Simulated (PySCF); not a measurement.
## Run report: C4H10Si, geometry relaxation

The run: geometry relaxation of C4H10Si, SMILES C=C[SiH2]CC. Method and program: PBE0-D3(BJ)/def2-SVP geometry optimisation, gas phase (PySCF 2.14.0).

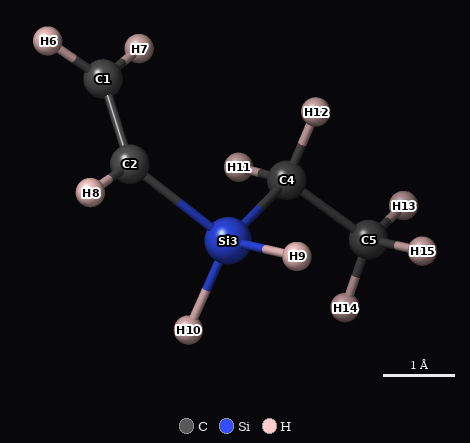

*The input geometry (ball-and-stick view, seen at a tilt; atoms are numbered from 1 in the order of the input).*

Input file:
```
{"job": {"xc": "PBE0", "basis": "def2-SVP", "d3": "d3bj", "grid": 1, "shake": 0.01, "kind": "geom"}, "charge": 0, "multiplicity": 1}
C      2.469380    -0.949050    -0.171150
C      2.068070     0.311210    -0.452250
Si     0.281350     0.951770    -0.501210
C     -0.898530    -0.430680    -0.075480
C     -2.381670     0.039470    -0.088890
H      3.480420    -1.226590    -0.167570
H      1.741450    -1.696880     0.055620
H      2.861140     1.048820    -0.677910
H      0.166590     2.054770     0.499850
H      0.016980     1.473510    -1.828870
H     -0.837840    -1.253850    -0.778910
H     -0.698020    -0.850180     0.917210
H     -3.090220    -0.757570     0.152400
H     -2.665770     0.440890    -1.049560
H     -2.528670     0.826980     0.653810
```

The first line tells a small driver script what to run in PySCF; the rest is the geometry in Å.

Machine: 1 CPU thread, shared host.

Launched with:
```bash
OMP_NUM_THREADS=1 python <driver script> task.json out
```

The program's output:
```
step   0  E = -447.39179117  max force = 0.039722
step   1  E = -447.39733519  max force = 0.009597
step   2  E = -447.39775470  max force = 0.003307
step   3  E = -447.39788294  max force = 0.001724
step   4  E = -447.39795629  max force = 0.000665
step   5  E = -447.39797577  max force = 0.000752
step   6  E = -447.39799451  max force = 0.000398
step   7  E = -447.39800811  max force = 0.000342
optimisation converged
```

Trajectory as extended XYZ (Å, eV, eV/Å), 8 frames, from step=0 to step=7:
```
15
Properties=species:S:1:pos:R:3:forces:R:3 step=0 energy=-12174.15073
C     2.4694   -0.9490   -0.1711   -1.6781   2.0426  -0.3918
C     2.0681    0.3112   -0.4522    0.2881  -0.2282   0.0168
Si    0.2813    0.9518   -0.5012    1.0603  -0.7979   0.8704
C    -0.8985   -0.4307   -0.0755   -1.6212   0.3389   0.2011
C    -2.3817    0.0395   -0.0889    0.8650  -0.1492   0.5721
H     3.4804   -1.2266   -0.1676    1.7806  -0.5069   0.0208
H     1.7414   -1.6969    0.0556   -0.6001  -0.8534   0.2382
H     2.8611    1.0488   -0.6779   -0.1308  -0.1435   0.0363
H     0.1666    2.0548    0.4999   -0.0946   0.1125  -0.0154
H     0.0170    1.4735   -1.8289   -0.2451   0.3916  -0.7891
H    -0.8378   -1.2538   -0.7789    0.4226  -0.4549  -0.4507
H    -0.6980   -0.8502    0.9172    0.3118  -0.0224   0.1689
H    -3.0902   -0.7576    0.1524   -0.0399  -0.3028   0.0543
H    -2.6658    0.4409   -1.0496   -0.1842   0.2987  -0.7127
H    -2.5287    0.8270    0.6538   -0.1342   0.2750   0.1809
15
Properties=species:S:1:pos:R:3:forces:R:3 step=1 energy=-12174.30159
C     2.3887   -1.0697   -0.5080    0.4935  -0.1958   0.3454
C     2.0920    0.2330   -0.5065   -0.2135   0.0591  -0.0662
Si    0.3494    0.9203   -0.3938   -0.0291   0.1334  -0.2378
C    -0.9474   -0.3805    0.0230   -0.0145  -0.1562   0.0215
C    -2.3757    0.1584    0.0576   -0.0756   0.0356  -0.1241
H     3.4398   -1.4124   -0.5676   -0.3800   0.0228  -0.1022
H     1.6341   -1.8533   -0.3608    0.0182   0.0628  -0.1105
H     2.9205    0.9438   -0.6306   -0.0167   0.0116   0.0214
H     0.2840    2.0246    0.6170    0.0568  -0.0019   0.0247
H     0.0148    1.5401   -1.7262   -0.0045  -0.0060   0.1068
H    -0.8706   -1.2026   -0.7122    0.0206   0.0471   0.0225
H    -0.6862   -0.8248    0.9994    0.0278  -0.0091  -0.0034
H    -3.1057   -0.6302    0.3068    0.0570   0.0284  -0.0066
H    -2.6759    0.5815   -0.9181    0.0430  -0.0413   0.0918
H    -2.4935    0.9587    0.8048    0.0169   0.0096   0.0166
15
Properties=species:S:1:pos:R:3:forces:R:3 step=2 energy=-12174.31301
C     2.3785   -1.0629   -0.4733   -0.1309  -0.1072  -0.0079
C     2.0817    0.2422   -0.4999    0.1409  -0.0614  -0.0354
Si    0.3455    0.9366   -0.4065   -0.0187   0.0317  -0.0482
C    -0.9327   -0.3814    0.0160    0.0014  -0.0483   0.0270
C    -2.3636    0.1474    0.0575   -0.0295   0.0055  -0.0147
H     3.3951   -1.4653   -0.5730   -0.0021   0.1700   0.0308
H     1.5954   -1.8213   -0.3613   -0.0218  -0.0261   0.0160
H     2.9114    0.9515   -0.6225    0.0153   0.0179  -0.0008
H     0.2925    2.0391    0.6081    0.0164  -0.0079   0.0119
H     0.0046    1.5586   -1.7305    0.0001   0.0065   0.0284
H    -0.8483   -1.1985   -0.7219    0.0087   0.0155  -0.0115
H    -0.6584   -0.8258    0.9890    0.0146   0.0083  -0.0087
H    -3.0834   -0.6475    0.3089   -0.0046   0.0034   0.0040
H    -2.6690    0.5692   -0.9137    0.0064  -0.0041   0.0071
H    -2.4810    0.9451    0.8082    0.0038  -0.0037   0.0021
15
Properties=species:S:1:pos:R:3:forces:R:3 step=3 energy=-12174.31650
C     2.3594   -1.0692   -0.4593    0.0212   0.0765  -0.0886
C     2.0762    0.2380   -0.5061   -0.0475  -0.0250  -0.0011
Si    0.3446    0.9418   -0.4163   -0.0101   0.0167   0.0184
C    -0.9285   -0.3820    0.0073   -0.0063   0.0060   0.0153
C    -2.3603    0.1442    0.0602    0.0065  -0.0118   0.0256
H     3.3866   -1.4327   -0.5559    0.0617  -0.0757   0.0510
H     1.5848   -1.8371   -0.3510    0.0009   0.0255   0.0281
H     2.9118    0.9413   -0.6276    0.0071  -0.0284  -0.0061
H     0.3046    2.0386    0.6054   -0.0075  -0.0058   0.0087
H    -0.0004    1.5721   -1.7325   -0.0064   0.0141  -0.0081
H    -0.8447   -1.1926   -0.7371    0.0007   0.0013  -0.0200
H    -0.6443   -0.8313    0.9750    0.0043   0.0096  -0.0046
H    -3.0772   -0.6526    0.3117   -0.0173  -0.0065   0.0050
H    -2.6710    0.5712   -0.9058   -0.0063   0.0085  -0.0210
H    -2.4729    0.9372    0.8169   -0.0011  -0.0051  -0.0027
15
Properties=species:S:1:pos:R:3:forces:R:3 step=4 energy=-12174.31849
C     2.3655   -1.0689   -0.4615   -0.0099   0.0141   0.0342
C     2.0753    0.2360   -0.5166   -0.0078   0.0144  -0.0147
Si    0.3433    0.9435   -0.4206    0.0004  -0.0106  -0.0046
C    -0.9305   -0.3811    0.0004   -0.0137   0.0064   0.0008
C    -2.3631    0.1434    0.0634    0.0109  -0.0096   0.0100
H     3.3947   -1.4369   -0.5322    0.0186  -0.0218  -0.0035
H     1.5911   -1.8346   -0.3376   -0.0013   0.0025  -0.0053
H     2.9114    0.9384   -0.6391    0.0013  -0.0012  -0.0089
H     0.3074    2.0345    0.6076    0.0022  -0.0078   0.0066
H    -0.0058    1.5819   -1.7324    0.0003   0.0097  -0.0001
H    -0.8494   -1.1863   -0.7505    0.0006   0.0028  -0.0088
H    -0.6410   -0.8358    0.9638    0.0023   0.0013  -0.0002
H    -3.0795   -0.6550    0.3134   -0.0013  -0.0021   0.0004
H    -2.6784    0.5766   -0.8989   -0.0018   0.0020  -0.0056
H    -2.4726    0.9314    0.8255   -0.0009  -0.0001  -0.0004
15
Properties=species:S:1:pos:R:3:forces:R:3 step=5 energy=-12174.31902
C     2.3583   -1.0661   -0.4535    0.0018  -0.0033   0.0387
C     2.0762    0.2399   -0.5243   -0.0086   0.0044  -0.0059
Si    0.3441    0.9476   -0.4257    0.0044   0.0042  -0.0033
C    -0.9268   -0.3809   -0.0075   -0.0042   0.0051  -0.0076
C    -2.3606    0.1384    0.0661    0.0057  -0.0024   0.0028
H     3.3842   -1.4466   -0.5162    0.0037   0.0030  -0.0101
H     1.5766   -1.8227   -0.3208    0.0029  -0.0053  -0.0079
H     2.9149    0.9383   -0.6520   -0.0035  -0.0061  -0.0128
H     0.3119    2.0325    0.6090   -0.0039  -0.0035   0.0060
H    -0.0088    1.5936   -1.7330    0.0025   0.0059   0.0018
H    -0.8465   -1.1802   -0.7650   -0.0021   0.0012  -0.0014
H    -0.6310   -0.8410    0.9514    0.0006  -0.0034   0.0004
H    -3.0734   -0.6639    0.3142    0.0031  -0.0001  -0.0014
H    -2.6818    0.5770   -0.8920   -0.0013  -0.0005   0.0013
H    -2.4689    0.9209    0.8339   -0.0010   0.0009  -0.0005
15
Properties=species:S:1:pos:R:3:forces:R:3 step=6 energy=-12174.31953
C     2.3598   -1.0650   -0.4374   -0.0148  -0.0051   0.0154
C     2.0728    0.2384   -0.5355    0.0205   0.0010   0.0090
Si    0.3427    0.9515   -0.4327    0.0046  -0.0152   0.0098
C    -0.9275   -0.3801   -0.0210    0.0077   0.0070  -0.0165
C    -2.3610    0.1355    0.0702   -0.0042   0.0045  -0.0015
H     3.3867   -1.4450   -0.4959   -0.0147   0.0187  -0.0066
H     1.5802   -1.8209   -0.2892    0.0014  -0.0098  -0.0021
H     2.9116    0.9338   -0.6771   -0.0036   0.0087  -0.0201
H     0.3178    2.0258    0.6133   -0.0066  -0.0003   0.0018
H    -0.0139    1.6112   -1.7320    0.0118   0.0000   0.0016
H    -0.8516   -1.1691   -0.7899   -0.0021  -0.0022   0.0068
H    -0.6234   -0.8514    0.9298   -0.0016  -0.0080  -0.0006
H    -3.0704   -0.6712    0.3142    0.0030   0.0017  -0.0023
H    -2.6907    0.5851   -0.8802   -0.0007  -0.0023   0.0057
H    -2.4648    0.9084    0.8482   -0.0008   0.0014  -0.0003
15
Properties=species:S:1:pos:R:3:forces:R:3 step=7 energy=-12174.31990
C     2.3586   -1.0626   -0.4247    0.0019  -0.0060  -0.0022
C     2.0719    0.2392   -0.5430    0.0131  -0.0027   0.0171
Si    0.3428    0.9528   -0.4345   -0.0001  -0.0055   0.0110
C    -0.9274   -0.3810   -0.0307    0.0098   0.0034  -0.0139
C    -2.3605    0.1334    0.0720   -0.0058   0.0072  -0.0021
H     3.3852   -1.4429   -0.4859   -0.0150   0.0129  -0.0031
H     1.5805   -1.8166   -0.2601    0.0008  -0.0035   0.0021
H     2.9095    0.9322   -0.7023   -0.0044   0.0044  -0.0176
H     0.3198    2.0197    0.6193   -0.0085   0.0002  -0.0001
H    -0.0134    1.6222   -1.7288    0.0101  -0.0002   0.0001
H    -0.8546   -1.1624   -0.8075   -0.0020  -0.0026   0.0069
H    -0.6195   -0.8618    0.9142   -0.0034  -0.0070  -0.0009
H    -3.0682   -0.6760    0.3114    0.0016   0.0010  -0.0011
H    -2.6951    0.5918   -0.8724    0.0013  -0.0020   0.0038
H    -2.4613    0.8989    0.8578    0.0008   0.0003   0.0000
```

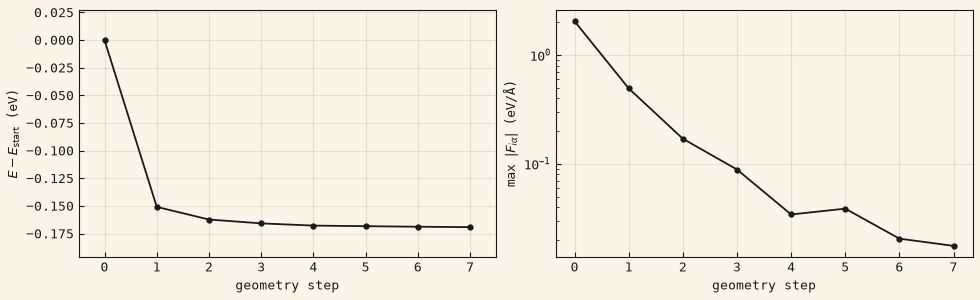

*Progress of the relaxation, step by step (steps are counted from 0).*

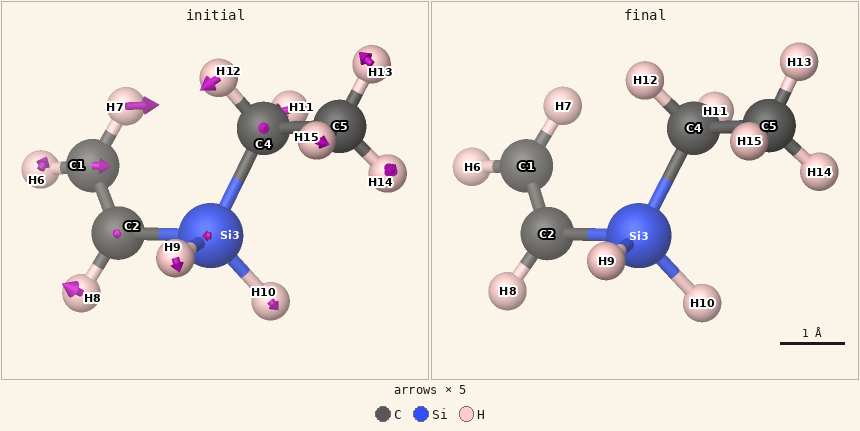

*Before (left) and after (right) the relaxation, at one scale (ball-and-stick view, seen at a tilt). The pink arrows give the displacements, magnified 5 times.*

The atom that moves furthest after the best rigid fit is H7 (0.11 Å). By element the largest moves are H 0.11 Å, C 0.06 Å, Si 0.03 Å. Among the contacts that change: Si3–H10 1.451 → 1.500 Å, C1–H6 1.048 → 1.097 Å, C4–C5 1.556 → 1.526 Å, C1–H7 1.068 → 1.096 Å. Among the angles that change: Si3–C4–H11 112.3° → 107.8°, C5–C4–H11 106.1° → 110.4°, C5–C4–H12 107.3° → 110.6°. Over 7 geometry steps the energy falls by 0.169 eV. Largest force component: 2 eV/Å at the start, 0.018 eV/Å at the end. (Atoms are counted from 1 in the order of the input.)

Summary:

| quantity | value |
| --- | --- |
| outcome | converged |
| total energy | −447.398008 hartree |
| dipole moment | 0.85 D |
| point group | C1 |
| wall time | 41 s |
| peak memory | 0.52 GiB |

Hardware used: one thread of Arm Neoverse V2. The machine was shared with other jobs.
